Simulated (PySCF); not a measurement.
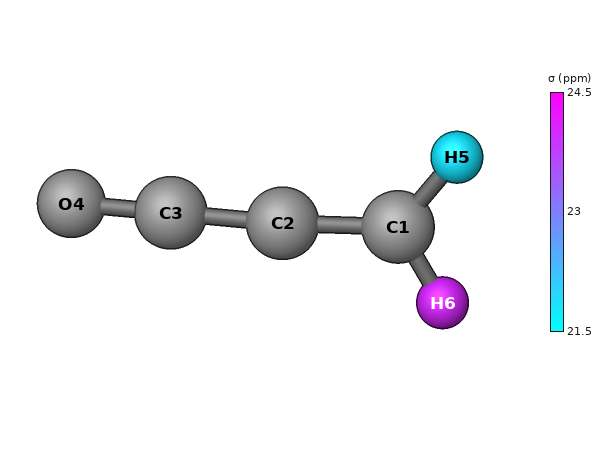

Atoms are coloured by their isotropic NMR shieldings (H only, the others grey). Geometry: a distorted geometry made from a computed GFN2-xTB structure, not a minimum. Properties computed with GIAO PBE0/pcSseg-1 NMR shielding, non-relativistic, gas phase (PySCF 2.14.0).

List the isotropic NMR shieldings of the H atoms.

| atom | σ (ppm) |
| --- | --- |
| H5 | 21.81 |
| H6 | 24.03 |

Run time: the PBE0/pcSseg-1 NMR shielding run behind this (6 atoms in its input) took 3.5 s of wall time on one thread (processor not recorded).
